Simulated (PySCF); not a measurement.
## Run report: C5H10FOP, excited-state calculation

The run: excited-state calculation of C5H10FOP. Method and program: TDA OLYP/3-21G, vertical, gas phase, core orbitals frozen in the response (PySCF 2.14.0).

The geometry comes from this level: GFN2-xTB. It belongs to a series of runs on one base structure; here: OLYP/3-21G; 12 states, TDA; damp 0.3.

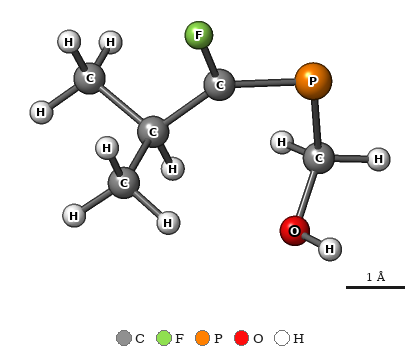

Fig. 1: The structure (ball-and-stick view, seen at a tilt).

Input file:
```
{"job": {"kind": "uv", "xc": "OLYP", "basis": "3-21G", "nstates": 12, "ntriplets": 2, "tda": true, "scf": {"damp": 0.3}}, "charge": 0, "multiplicity": 1}
C     -1.851466     0.663056    -0.941578
C     -0.665861    -0.087416    -0.328273
C     -1.129029    -1.389135     0.333711
C     -0.001062     0.778128     0.695808
F     -0.853824     1.165678     1.678699
P      1.567325     1.351571     0.886378
C      2.422304     0.581358    -0.614628
O      2.342930    -0.819979    -0.652346
H     -2.583023     0.908606    -0.174921
H     -2.331561     0.042836    -1.694437
H     -1.518777     1.586449    -1.411563
H      0.055562    -0.332025    -1.109311
H     -0.273676    -1.943165     0.713585
H     -1.648777    -2.008505    -0.392781
H     -1.804715    -1.176621     1.159336
H      3.466300     0.920994    -0.600802
H      1.959662     0.949460    -1.533637
H      2.838928    -1.184975     0.088462
```

The first line tells a small driver script what to run in PySCF; the rest is the geometry in Å.

Machine: 1 CPU thread, shared host.

Command:
```bash
OMP_NUM_THREADS=1 python <driver script> task.json out
```

Output:
```
damping 0.30 in the first 6 cycles
final grid: 144504 points
cycle   1  E = -708.8697638459  dE =  3.684e-01  |g| = 8.004e-01  |ddm| = 4.126e+00
cycle   2  E = -708.8915162117  dE = -2.175e-02  |g| = 7.514e-01  |ddm| = 1.401e+00
cycle   3  E = -708.8882481769  dE =  3.268e-03  |g| = 7.470e-01  |ddm| = 1.296e+00
cycle   4  E = -708.8116255925  dE =  7.662e-02  |g| = 9.035e-01  |ddm| = 1.588e+00
cycle   5  E = -708.6969523474  dE =  1.147e-01  |g| = 1.039e+00  |ddm| = 2.141e+00
cycle   6  E = -705.8601558542  dE =  2.837e+00  |g| = 3.121e+00  |ddm| = 4.588e+00
cycle   7  E = -674.9237132650  dE =  3.094e+01  |g| = 8.319e+00  |ddm| = 1.821e+01
cycle   8  E = -706.7942401016  dE = -3.187e+01  |g| = 3.249e+00  |ddm| = 1.747e+01
cycle   9  E = -708.2179203905  dE = -1.424e+00  |g| = 1.762e+00  |ddm| = 3.487e+00
cycle  10  E = -708.9594998594  dE = -7.416e-01  |g| = 3.771e-01  |ddm| = 2.417e+00
cycle  11  E = -708.9769140264  dE = -1.741e-02  |g| = 3.251e-01  |ddm| = 7.701e-01
cycle  12  E = -708.9996435014  dE = -2.273e-02  |g| = 6.086e-02  |ddm| = 4.103e-01
cycle  13  E = -708.9998211681  dE = -1.777e-04  |g| = 5.214e-02  |ddm| = 1.399e-01
cycle  14  E = -709.0005483271  dE = -7.272e-04  |g| = 1.953e-02  |ddm| = 9.095e-02
cycle  15  E = -709.0006687547  dE = -1.204e-04  |g| = 3.218e-03  |ddm| = 2.755e-02
cycle  16  E = -709.0006712849  dE = -2.530e-06  |g| = 7.784e-04  |ddm| = 3.344e-03
cycle  17  E = -709.0006714616  dE = -1.767e-07  |g| = 2.003e-04  |ddm| = 1.619e-03
cycle  18  E = -709.0006714773  dE = -1.566e-08  |g| = 4.204e-05  |ddm| = 4.348e-04
cycle  19  E = -709.0006714772  dE =  6.548e-11  |g| = 4.507e-05  |ddm| = 1.154e-04
cycle  20  E = -709.0006714778  dE = -5.969e-10  |g| = 2.707e-06  |ddm| = 6.709e-05
converged SCF energy = -709.0006714778

Static polarisability (au): isotropic 75.616, principal 59.653 68.565 98.629

Singlet excitations
state   eV       nm        f      main configurations
  1   3.6533    339.4   0.00302   H->L 0.80, H-1->L 0.17
  2   4.9188    252.1   0.00898   H-2->L 0.86, H-1->L 0.11
  3   5.8887    210.5   0.13801   H-3->L 0.52, H-1->L 0.27
  4   5.9558    208.2   0.15453   H-3->L 0.46, H-1->L 0.26
  5   6.4248    193.0   0.00113   H-4->L 0.98
  6   6.4752    191.5   0.06785   H->L+1 0.67, H-1->L+1 0.20
  7   6.7336    184.1   0.00137   H-5->L 0.83, H-1->L+1 0.08
  8   6.9066    179.5   0.00979   H-6->L 0.70, H->L+2 0.17, H-1->L+1 0.09
  9   6.9372    178.7   0.08091   H-1->L+1 0.45, H-6->L 0.15, H->L+2 0.13
 10   7.3658    168.3   0.09182   H->L+2 0.56, H->L+3 0.10, H-1->L+1 0.09
 11   7.4740    165.9   0.01670   H-1->L+2 0.75, H-2->L+1 0.21
 12   7.5783    163.6   0.00869   H-7->L 0.90

Triplet excitations (Tamm-Dancoff, eV): 2.8865 3.4375
```

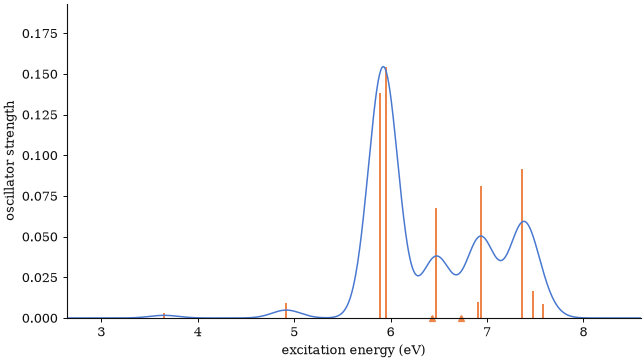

Fig. 2: Computed excitations as sticks (degenerate states added up, dark ones marked on the axis), with a Gaussian envelope of 0.35 eV full width at half maximum, scaled to the tallest. Of the 12 states the lowest lies at 3.65 eV (f = 0.003); the strongest line is at 5.96 eV, or 208 nm (f = 0.155).

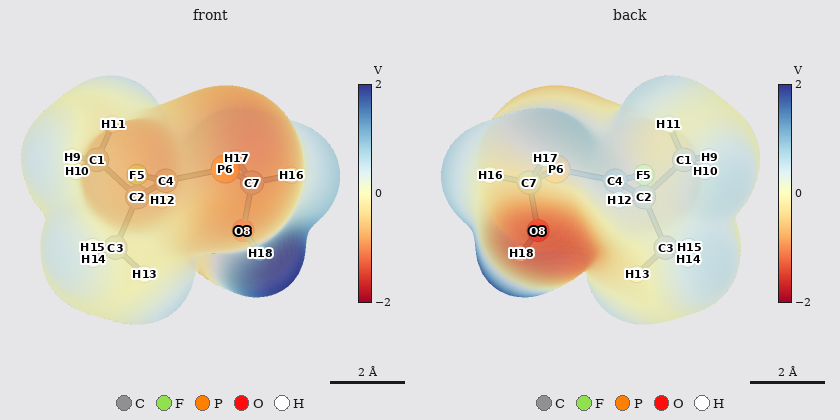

Fig. 3: The electrostatic potential painted on the density surface at 0.001 e/bohr³, seen at a tilt and from behind; red is negative and blue positive. A positive charge is drawn to the negative regions and a negative charge to the positive ones. Its dipole moment is 1.83 D.

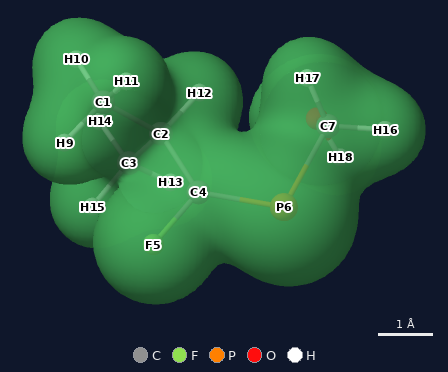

Fig. 4: Isosurface of the electron density at 0.1 e/Å³ (green), seen from the side. At this value the surface is in one piece. On the grid the lowest density along these lines, outside the cores, is 1.6 e/Å³ (C–F, 1.36 Å), 1.6 e/Å³ (C–O, 1.40 Å), 1.6 e/Å³ (C–C, 1.50 Å) and 1 e/Å³ (C–P, 1.68 Å).

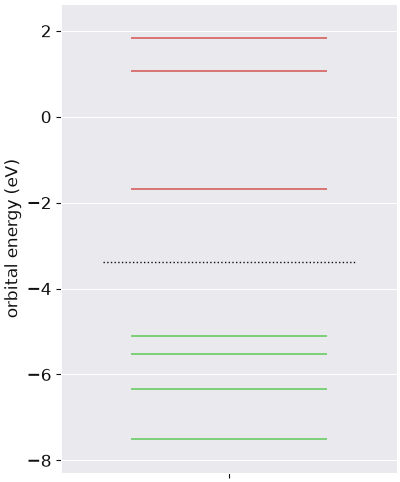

Fig. 5: Orbital energies near the frontier; the dotted line parts filled from empty levels, and levels within 0.02 eV of each other stand side by side. Highest filled −5.10 eV, lowest empty −1.69 eV, 3.41 eV apart.

Key numbers:

```tsv
quantity	value
outcome	converged
total energy	−709.000671 hartree
HOMO	−5.10 eV
LUMO	−1.69 eV
dipole moment	1.83 D
mean polarisability	75.62 a.u.
lowest singlet excitation	3.65 eV
wall time	22 s
peak memory	0.48 GiB
```

Settings chosen away from the usual ones: OLYP/3-21G; 12 states, TDA; damp 0.3.

Hardware: one thread of Arm Neoverse V2. The machine was shared with other jobs.
